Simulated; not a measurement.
## AlSi₄₀H₁₆Cl₃: geometry relaxation (part 1 of 3)

AlSi₄₀H₁₆Cl₃ (slab, 60 atoms in the cell), computed with DFT PBE, scalar-relativistic, plane waves, PAW, PAW set soft_1, no spin polarisation.

The input holds or restrains some coordinates. Forces given for the steps count only the free coordinates. It belongs to a series of runs on one base structure; here: end point A relaxed.

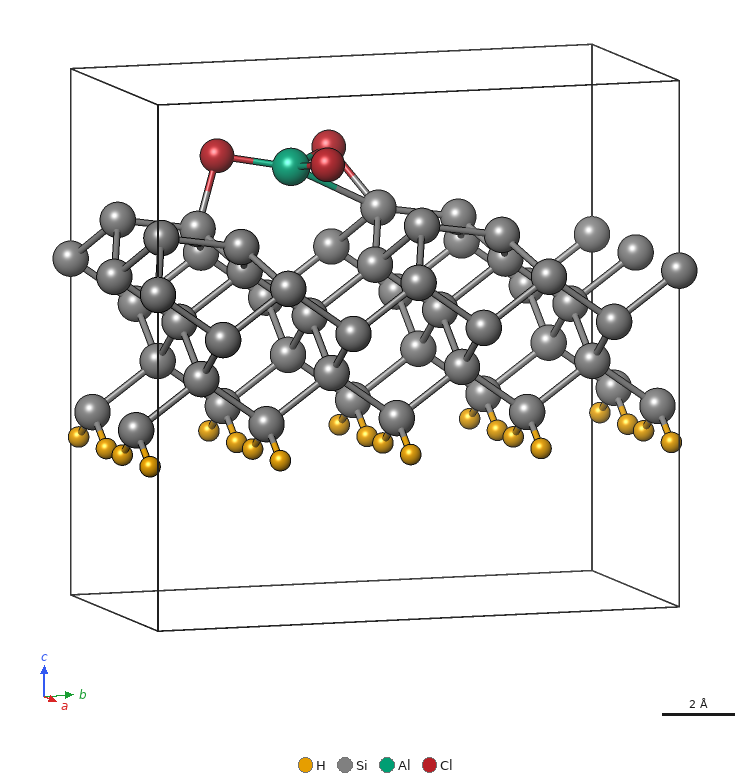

The starting structure (ball-and-stick view of the cell of the calculation, with the vacuum cut short, seen slightly off an axis). An atom can appear more than once, as a periodic image.

### The input
```yaml
crystal:
  lattice:
    - [7.67918, 0.0, 0.0]
    - [0.0, 15.358359, 0.0]
    - [0.0, 0.0, 18.2555]
  atoms:
    - { symbol: H, position: [0.409392, 0.0, 0.054778] }
    - { symbol: H, position: [0.090608, 0.0, 0.054778] }
    - { symbol: H, position: [0.909392, 0.0, 0.054778] }
    - { symbol: H, position: [0.590608, 0.0, 0.054778] }
    - { symbol: H, position: [0.409392, 0.25, 0.054778] }
    - { symbol: H, position: [0.090608, 0.25, 0.054778] }
    - { symbol: H, position: [0.909392, 0.25, 0.054778] }
    - { symbol: H, position: [0.590608, 0.25, 0.054778] }
    - { symbol: H, position: [0.409392, 0.5, 0.054778] }
    - { symbol: H, position: [0.090608, 0.5, 0.054778] }
    - { symbol: H, position: [0.909392, 0.5, 0.054778] }
    - { symbol: H, position: [0.590608, 0.5, 0.054778] }
    - { symbol: H, position: [0.409392, 0.75, 0.054778] }
    - { symbol: H, position: [0.090608, 0.75, 0.054778] }
    - { symbol: H, position: [0.909392, 0.75, 0.054778] }
    - { symbol: H, position: [0.590608, 0.75, 0.054778] }
    - { symbol: Si, position: [0.25, 0.0, 0.1021884] }
    - { symbol: Si, position: [0.75, 0.0, 0.1021884] }
    - { symbol: Si, position: [0.25, 0.25, 0.1021884] }
    - { symbol: Si, position: [0.75, 0.25, 0.1021884] }
    - { symbol: Si, position: [0.25, 0.5, 0.1021884] }
    - { symbol: Si, position: [0.75, 0.5, 0.1021884] }
    - { symbol: Si, position: [0.25, 0.75, 0.1021884] }
    - { symbol: Si, position: [0.75, 0.75, 0.1021884] }
    - { symbol: Si, position: [0.25, 0.125, 0.1765495] }
    - { symbol: Si, position: [0.75, 0.125, 0.1765495] }
    - { symbol: Si, position: [0.25, 0.375, 0.1765495] }
    - { symbol: Si, position: [0.75, 0.375, 0.1765495] }
    - { symbol: Si, position: [0.25, 0.625, 0.1765495] }
    - { symbol: Si, position: [0.75, 0.625, 0.1765495] }
    - { symbol: Si, position: [0.25, 0.875, 0.1765495] }
    - { symbol: Si, position: [0.75, 0.875, 0.1765495] }
    - { symbol: Si, position: [0.0, 0.125, 0.2509107] }
    - { symbol: Si, position: [0.5, 0.125, 0.2509107] }
    - { symbol: Si, position: [0.0, 0.375, 0.2509107] }
    - { symbol: Si, position: [0.5, 0.375, 0.2509107] }
    - { symbol: Si, position: [0.0, 0.625, 0.2509107] }
    - { symbol: Si, position: [0.5, 0.625, 0.2509107] }
    - { symbol: Si, position: [0.0, 0.875, 0.2509107] }
    - { symbol: Si, position: [0.5, 0.875, 0.2509107] }
    - { symbol: Si, position: [0.0, 0.0, 0.3252718] }
    - { symbol: Si, position: [0.5, 0.0, 0.3252718] }
    - { symbol: Si, position: [0.0, 0.25, 0.3252718] }
    - { symbol: Si, position: [0.5, 0.25, 0.3252718] }
    - { symbol: Si, position: [0.0, 0.5, 0.3252718] }
    - { symbol: Si, position: [0.5, 0.5, 0.3252718] }
    - { symbol: Si, position: [0.0, 0.75, 0.3252718] }
    - { symbol: Si, position: [0.5, 0.75, 0.3252718] }
    - { symbol: Si, position: [0.25, 0.0484534, 0.3974419] }
    - { symbol: Si, position: [0.75, 0.0484534, 0.3974419] }
    - { symbol: Si, position: [0.25, 0.2015466, 0.3777218] }
    - { symbol: Si, position: [0.75, 0.2015466, 0.3777218] }
    - { symbol: Si, position: [0.25, 0.5484534, 0.3974419] }
    - { symbol: Si, position: [0.75, 0.5484534, 0.3974419] }
    - { symbol: Si, position: [0.25, 0.7015466, 0.3777218] }
    - { symbol: Si, position: [0.75, 0.7015466, 0.3777218] }
    - { symbol: Al, position: [0.2615444, 0.3790276, 0.4675577] }
    - { symbol: Cl, position: [0.084647, 0.4807256, 0.4845663] }
    - { symbol: Cl, position: [0.1738522, 0.251582, 0.4845663] }
    - { symbol: Cl, position: [0.5261341, 0.4047751, 0.4845663] }
basis:
  ecutwfc: 420.0
kpoints:
  mp_grid: { grid: [2, 1, 1] }
hamiltonian:
  xc: pbe
  pseudopotentials: { kind: paw, paw: { folder: soft_1 } }
scf:
  occupations: { method: fermi_dirac, width: 0.02 }
  lower_state_search: "off"
relax:
  f_tol: 0.03
  max_steps: 60
  adjacent_minimum: "off"
  constraints:
    - { sites: [0, 1, 2, 3, 4, 5, 6, 7, 8, 9, 10, 11, 12, 13, 14, 15, 16, 17, 18, 19, 20, 21, 22, 23] }
```

Machine: 4 threads of Arm Neoverse V2, 24 GiB of memory available, shared host.

Launched with:
```bash
dft run input.yaml --threads 4 --pin off --max-ram 10240MiB --backend cpu --events-out ev --progress --plain --runs-dir out
```

### Output
```
Engine: dft, aarch64-unknown-linux-gnu
Pseudopotentials: kind: paw
Pseudopotential: H, paw, valence charge 1, recommended cutoff 420 eV (normal), [file]
Pseudopotential: Si, paw, valence charge 4, recommended cutoff 420 eV (normal), [file]
Pseudopotential: Al, paw, valence charge 3, recommended cutoff 420 eV (normal), [file]
Pseudopotential: Cl, paw, valence charge 7, recommended cutoff 420 eV (normal), [file]
Functional definition: PBE
  parameter kappa = 0.804
  parameter beta = 0.06672455060314922
  exchange = pbe_x(kappa = kappa, mu = beta*pi^2/3)
  correlation = pbe_c(beta = beta)
Crystal: 60 atoms, lattice volume = 2153.046 Å³
Basis set: ecut = 420 eV, 42003 PW (Γ), exchange–correlation on 108×216×250 points (8 copies of the dense FFT grid, shifted against one another)
Bands: 160, of which v1, the nominal top of the filled ones, is band 100 counted from 1 (99 counted from 0)
Symmetry: 1 space group operations
Space group: P1 (ITA 1), of the structure as read, at distance tolerance 1.3e-4 Å
k-points: 2
Non-local potential: H, projectors of the file, l = 0: 2, l = 1: 1
Non-local potential: Si, projectors of the file, l = 0: 2, l = 1: 2, l = 2: 1
Non-local potential: Al, projectors of the file, l = 0: 2, l = 1: 2, l = 2: 1
Non-local potential: Cl, projectors of the file, l = 0: 2, l = 1: 2, l = 2: 1
PAW form: soft (Blöchl's): semilocal exchange-correlation on the pseudo side does not see the compensation charge
PAW one-centre angular grid: H, 110 points (default); XC on 64 Gauss nodes
PAW one-centre angular grid: Si, 110 points (default); XC on 64 Gauss nodes
PAW one-centre angular grid: Al, 110 points (default); XC on 64 Gauss nodes
PAW one-centre angular grid: Cl, 110 points (default); XC on 64 Gauss nodes
Initial density: superposition of atomic densities (neutral atoms: chi_scale 0, normalization atom)
Initial wavefunctions: pseudopotential atomic-orbital guess
Functional: x = pbe(κ = 0.804, μ = 0.2195149727645171), c = pbe(β = 0.06672455060314922)
SCF iter   1: F=—  HF=-29461.072087 eV  |F-HF|=—  |Δ(HF+E_count)|=         —  Δρ=3.95e-2  dr2=4.55e1  ethr=3.10e-3  ⟨swp⟩=8.5  Hψ=1926  notcnv=0  defer=65
preconditioner: auto → LDOS  [insulator: Δε(μ)=0.120 eV  Ē_g=8.534 eV  σ=0.020 eV  W_gap=0.91  n_scr=230 (ndim 8)  ℏωp=11.1 eV  f_vac=0.439  D(μ)=4.67/eV (n_scr^D=8)  ε∞_Penn≈2.7  β→1.0]
SCF iter   2: F=—  HF=-29456.659054 eV  |F-HF|=—  |Δ(HF+E_count)|=    4.41e0  Δρ=2.10e-2  dr2=6.66e1  ethr=3.10e-3  ⟨swp⟩=6.5  Hψ=750  notcnv=0  defer=105
SCF iter   3: F=—  HF=-29450.464138 eV  |F-HF|=—  |Δ(HF+E_count)|=    6.19e0  Δρ=7.28e-3  dr2=7.92e0  ethr=3.10e-3  ⟨swp⟩=5.0  Hψ=668  notcnv=0  defer=98
SCF iter   4: F=—  HF=-29449.294936 eV  |F-HF|=—  |Δ(HF+E_count)|=    1.17e0  Δρ=3.53e-3  dr2=1.87e0  ethr=3.10e-3  ⟨swp⟩=3.0  Hψ=465  notcnv=0  defer=98
SCF iter   5: F=—  HF=-29449.107655 eV  |F-HF|=—  |Δ(HF+E_count)|=   1.87e-1  Δρ=1.80e-3  dr2=4.93e-1  ethr=9.35e-4  ⟨swp⟩=2.5  Hψ=273  notcnv=0  defer=100
SCF iter   6: F=—  HF=-29449.059649 eV  |F-HF|=—  |Δ(HF+E_count)|=   4.80e-2  Δρ=8.50e-4  dr2=6.10e-2  ethr=2.47e-4  ⟨swp⟩=3.0  Hψ=444  notcnv=0  defer=100
SCF iter   7: F=—  HF=-29449.053602 eV  |F-HF|=—  |Δ(HF+E_count)|=   6.05e-3  Δρ=3.75e-4  dr2=1.12e-2  ethr=3.05e-5  ⟨swp⟩=3.0  Hψ=397  notcnv=0  defer=100
SCF iter   8: F=—  HF=-29449.052922 eV  |F-HF|=—  |Δ(HF+E_count)|=   6.81e-4  Δρ=2.20e-4  dr2=3.97e-3  ethr=5.62e-6  ⟨swp⟩=2.5  Hψ=450  notcnv=0  defer=100
SCF iter   9: F=—  HF=-29449.052667 eV  |F-HF|=—  |Δ(HF+E_count)|=   2.55e-4  Δρ=1.20e-4  dr2=1.58e-3  ethr=1.99e-6  ⟨swp⟩=2.5  Hψ=463  notcnv=0  defer=100
SCF iter  10: F=—  HF=-29449.052564 eV  |F-HF|=—  |Δ(HF+E_count)|=   1.03e-4  Δρ=7.39e-5  dr2=5.83e-4  ethr=7.89e-7  ⟨swp⟩=2.0  Hψ=232  notcnv=0  defer=100
SCF iter  11: F=—  HF=-29449.052512 eV  |F-HF|=—  |Δ(HF+E_count)|=   5.28e-5  Δρ=3.40e-5  dr2=1.08e-4  ethr=2.92e-7  ⟨swp⟩=3.0  Hψ=382  notcnv=0  defer=100
SCF iter  12: F=—  HF=-29449.052503 eV  |F-HF|=—  |Δ(HF+E_count)|=   8.22e-6  Δρ=1.92e-5  dr2=3.33e-5  ethr=5.40e-8  ⟨swp⟩=2.5  Hψ=330  notcnv=0  defer=100
SCF iter  13: F=-29449.052497 eV  HF=-29449.052501 eV  |F-HF|=3.91e-6  |Δ(HF+E_count)|=   2.33e-6  Δρ=8.15e-6  dr2=5.15e-6  ethr=1.12e-8  ⟨swp⟩=4.5  Hψ=901  notcnv=0
SCF 1 converged in 13 iterations: F = -29449.052497 eV  dr2 = 5.15e-6
  greatest PAW one-centre occupation: 0.914 electrons in one spin orbital (limit 2), on the Cl atom at site 57 (counted from 0), in its partial waves of l = 0
relax step   1: F+E_penalty+E_count = -29449.05249708 eV  Δ(F+E_penalty+E_count) = +0.000e0 eV  max|allowed force component| = 2.742e0 eV/Å  Δτ_max = 0.0000 Å  (13 SCF iters, dr2 threshold 2.25e-5 eV, accepted)
Initial density: handed on by an earlier stage of this run
Initial wavefunctions: those handed on with the density
iter 1 solved again at ethr=3.69e-4 eV; its pass at ethr=3.10e-3 eV (dr2=7.39e-1 eV) is discarded
SCF iter   1: F=—  HF=-29451.219946 eV  |F-HF|=—  |Δ(HF+E_count)|=         —  Δρ=4.21e-3  dr2=8.31e-1  ethr=3.69e-4  ⟨swp⟩=1.0  Hψ=1201  notcnv=0  defer=100
eigensolver tolerance schedule calibrated: the retry pair's looser diagonalisation under-reported the residual by θ = 0.11 (0.12/decade); ethr = c·dr2/N_el runs at the constant in force after the calibration composes with the one it found (an armed cap, an earlier calibration), c = 7.0e-2
preconditioner: auto → LDOS  [metal: Δε(μ)=0.029 eV  Ē_g=8.246 eV  σ=0.020 eV  W_gap=0.35  n_scr=230 (ndim 8)  ℏωp=11.1 eV  f_vac=0.465  D(μ)=23.06/eV (n_scr^D=104)  β→1.0]
SCF iter   2: F=—  HF=-29451.127541 eV  |F-HF|=—  |Δ(HF+E_count)|=   9.24e-2  Δρ=1.90e-3  dr2=2.83e-1  ethr=2.89e-4  ⟨swp⟩=3.0  Hψ=443  notcnv=0  defer=100
SCF iter   3: F=—  HF=-29451.101330 eV  |F-HF|=—  |Δ(HF+E_count)|=   2.62e-2  Δρ=9.78e-4  dr2=7.53e-2  ethr=9.86e-5  ⟨swp⟩=3.0  Hψ=686  notcnv=0  defer=100
SCF iter   4: F=—  HF=-29451.091790 eV  |F-HF|=—  |Δ(HF+E_count)|=   9.54e-3  Δρ=4.87e-4  dr2=2.16e-2  ethr=2.62e-5  ⟨swp⟩=3.0  Hψ=394  notcnv=0  defer=100
SCF iter   5: F=—  HF=-29451.089499 eV  |F-HF|=—  |Δ(HF+E_count)|=   2.29e-3  Δρ=3.04e-4  dr2=1.01e-2  ethr=7.51e-6  ⟨swp⟩=2.0  Hψ=366  notcnv=0  defer=100
SCF iter   6: F=—  HF=-29451.088038 eV  |F-HF|=—  |Δ(HF+E_count)|=   1.46e-3  Δρ=1.41e-4  dr2=1.67e-3  ethr=3.53e-6  ⟨swp⟩=2.5  Hψ=397  notcnv=0  defer=100
SCF iter   7: F=—  HF=-29451.087850 eV  |F-HF|=—  |Δ(HF+E_count)|=   1.88e-4  Δρ=7.23e-5  dr2=4.33e-4  ethr=5.82e-7  ⟨swp⟩=2.0  Hψ=390  notcnv=0  defer=100
SCF iter   8: F=—  HF=-29451.087809 eV  |F-HF|=—  |Δ(HF+E_count)|=   4.06e-5  Δρ=4.01e-5  dr2=1.39e-4  ethr=1.51e-7  ⟨swp⟩=2.0  Hψ=391  notcnv=0  defer=100
[...]
  greatest PAW one-centre occupation: 0.911 electrons in one spin orbital (limit 2), on the Cl atom at site 57 (counted from 0), in its partial waves of l = 0
relax step   2: F+E_penalty+E_count = -29451.08775987 eV  Δ(F+E_penalty+E_count) = -2.035e0 eV  max|allowed force component| = 1.526e0 eV/Å  Δτ_max = 0.1945 Å  (9 SCF iters, dr2 threshold 1.00e-4 eV, accepted)
preconditioner: auto → LDOS  [metal: Δε(μ)=0.034 eV  Ē_g=8.222 eV  σ=0.020 eV  W_gap=0.41  n_scr=230 (ndim 8)  ℏωp=11.1 eV  f_vac=0.464  D(μ)=21.44/eV (n_scr^D=86)  β→1.0]
  greatest PAW one-centre occupation: 0.909 electrons in one spin orbital (limit 2), on the Cl atom at site 57 (counted from 0), in its partial waves of l = 0
relax step   3: F+E_penalty+E_count = -29452.03379178 eV  Δ(F+E_penalty+E_count) = -9.460e-1 eV  max|allowed force component| = 6.214e-1 eV/Å  Δτ_max = 0.1948 Å  (8 SCF iters, dr2 threshold 1.00e-4 eV, accepted)
preconditioner: auto → LDOS  [insulator: Δε(μ)=0.125 eV  Ē_g=8.188 eV  σ=0.020 eV  W_gap=0.92  n_scr=230 (ndim 8)  ℏωp=11.1 eV  f_vac=0.463  D(μ)=4.21/eV (n_scr^D=8)  ε∞_Penn≈2.9  β→1.0]
relax step   4: F+E_penalty+E_count = -29452.41645807 eV  Δ(F+E_penalty+E_count) = -3.827e-1 eV  max|allowed force component| = 4.186e-1 eV/Å  Δτ_max = 0.1949 Å  (6 SCF iters, dr2 threshold 6.40e-5 eV, accepted)
preconditioner: auto → Resta (q_TF=auto, 1.836 Å⁻¹)  ε∞=2.9  [insulator: Δε(μ)=0.176 eV  Ē_g=8.169 eV  σ=0.020 eV  W_gap=0.98  n_scr=230 (ndim 8)  ℏωp=11.1 eV  f_vac=0.461  D(μ)=1.21/eV (n_scr^D=0)  ε∞_Penn≈2.9  vacuum switching on, ρ_ref=4.8e-3 e/Å³]
preconditioner: auto → LDOS  [metal: Δε(μ)=0.028 eV  Ē_g=8.173 eV  σ=0.020 eV  W_gap=0.34  n_scr=230 (ndim 8)  ℏωp=11.1 eV  f_vac=0.461  D(μ)=22.44/eV (n_scr^D=94)  β→1.0]
relax step   5: F+E_penalty+E_count = -29452.61170701 eV  Δ(F+E_penalty+E_count) = -1.952e-1 eV  max|allowed force component| = 2.367e-1 eV/Å  Δτ_max = 0.1949 Å  (8 SCF iters, dr2 threshold 2.90e-5 eV, accepted)
preconditioner: auto → Resta (q_TF=auto, 1.836 Å⁻¹)  ε∞=2.9  [insulator: Δε(μ)=0.204 eV  Ē_g=8.176 eV  σ=0.020 eV  W_gap=0.99  n_scr=230 (ndim 8)  ℏωp=11.1 eV  f_vac=0.460  D(μ)=0.62/eV (n_scr^D=0)  ε∞_Penn≈2.9  vacuum switching on, ρ_ref=4.8e-3 e/Å³]
preconditioner: auto → LDOS  [metal: Δε(μ)=0.041 eV  Ē_g=8.181 eV  σ=0.020 eV  W_gap=0.47  n_scr=230 (ndim 8)  ℏωp=11.1 eV  f_vac=0.460  D(μ)=19.78/eV (n_scr^D=78)  β→1.0]
relax step   6: F+E_penalty+E_count = -29452.70940766 eV  Δ(F+E_penalty+E_count) = -9.770e-2 eV  max|allowed force component| = 1.436e-1 eV/Å  Δτ_max = 0.1948 Å  (8 SCF iters, dr2 threshold 1.79e-5 eV, accepted)
preconditioner: auto → Resta (q_TF=auto, 1.836 Å⁻¹)  ε∞=2.9  [insulator: Δε(μ)=0.245 eV  Ē_g=8.179 eV  σ=0.020 eV  W_gap=1.00  n_scr=230 (ndim 8)  ℏωp=11.1 eV  f_vac=0.461  D(μ)=0.24/eV (n_scr^D=0)  ε∞_Penn≈2.9  vacuum switching on, ρ_ref=4.9e-3 e/Å³]
preconditioner: auto → LDOS  [insulator: Δε(μ)=0.105 eV  Ē_g=8.184 eV  σ=0.020 eV  W_gap=0.86  n_scr=230 (ndim 8)  ℏωp=11.1 eV  f_vac=0.461  D(μ)=6.61/eV (n_scr^D=10)  ε∞_Penn≈2.9  β→1.0]
relax step   7: F+E_penalty+E_count = -29452.77789097 eV  Δ(F+E_penalty+E_count) = -6.848e-2 eV  max|allowed force component| = 1.837e-1 eV/Å  Δτ_max = 0.2000 Å  (8 SCF iters, dr2 threshold 6.60e-6 eV, accepted)
preconditioner: auto → Resta (q_TF=auto, 1.836 Å⁻¹)  ε∞=2.9  [insulator: Δε(μ)=0.235 eV  Ē_g=8.182 eV  σ=0.020 eV  W_gap=0.99  n_scr=230 (ndim 8)  ℏωp=11.1 eV  f_vac=0.460  D(μ)=0.31/eV (n_scr^D=0)  ε∞_Penn≈2.9  vacuum switching on, ρ_ref=4.9e-3 e/Å³]
preconditioner: auto → LDOS  [insulator: Δε(μ)=0.116 eV  Ē_g=8.186 eV  σ=0.020 eV  W_gap=0.90  n_scr=230 (ndim 8)  ℏωp=11.1 eV  f_vac=0.460  D(μ)=5.29/eV (n_scr^D=8)  ε∞_Penn≈2.9  β→1.0]
  greatest PAW one-centre occupation: 0.908 electrons in one spin orbital (limit 2), on the Cl atom at site 57 (counted from 0), in its partial waves of l = 0
relax step   8: F+E_penalty+E_count = -29452.86881234 eV  Δ(F+E_penalty+E_count) = -9.092e-2 eV  max|allowed force component| = 2.000e-1 eV/Å  Δτ_max = 0.1950 Å  (7 SCF iters, dr2 threshold 1.24e-5 eV, accepted)
preconditioner: auto → LDOS  [insulator: Δε(μ)=0.119 eV  Ē_g=8.190 eV  σ=0.020 eV  W_gap=0.90  n_scr=230 (ndim 8)  ℏωp=11.1 eV  f_vac=0.461  D(μ)=5.39/eV (n_scr^D=8)  ε∞_Penn≈2.9  β→1.0]
```

Cost: the PBE relaxation behind this (60 atoms in its input) needed 5.9 min on 4 threads of Arm Neoverse V2. The machine was shared with other jobs. The program was a development build.
